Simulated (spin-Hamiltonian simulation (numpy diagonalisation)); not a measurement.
# A muon and three ¹H nuclei

Without an applied field, a muon's spin precesses in the fields of nearby nuclear moments. The curve is computed for a muon at rest with two ¹H nuclei at 1.15 Å, 121° apart, and a third at 2.48 Å, averaged over a powder.

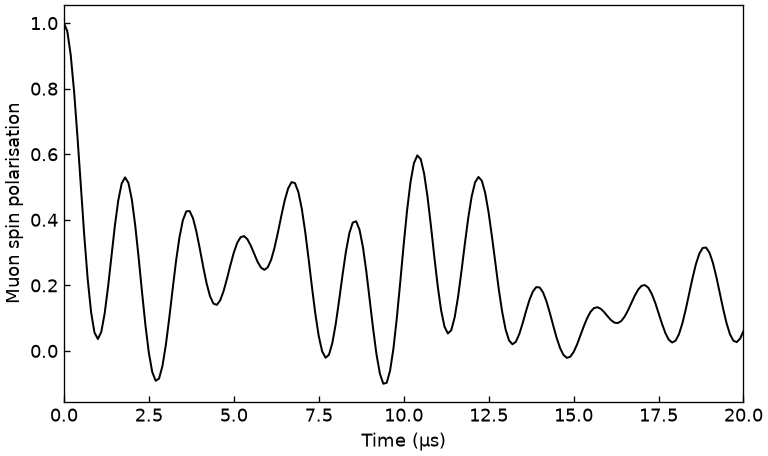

The polarisation first falls to 0.04 at 1.0 µs. The beat pattern contains several frequencies, the strongest near 0.58 MHz. They scale with the dipolar frequency (μ₀/4π) h γ_μ γ_n / r³, 0.252 MHz for the nearest ¹H nuclei, and so with 1/r³: with all distances 1 % longer the oscillation would be about 3 % slower.
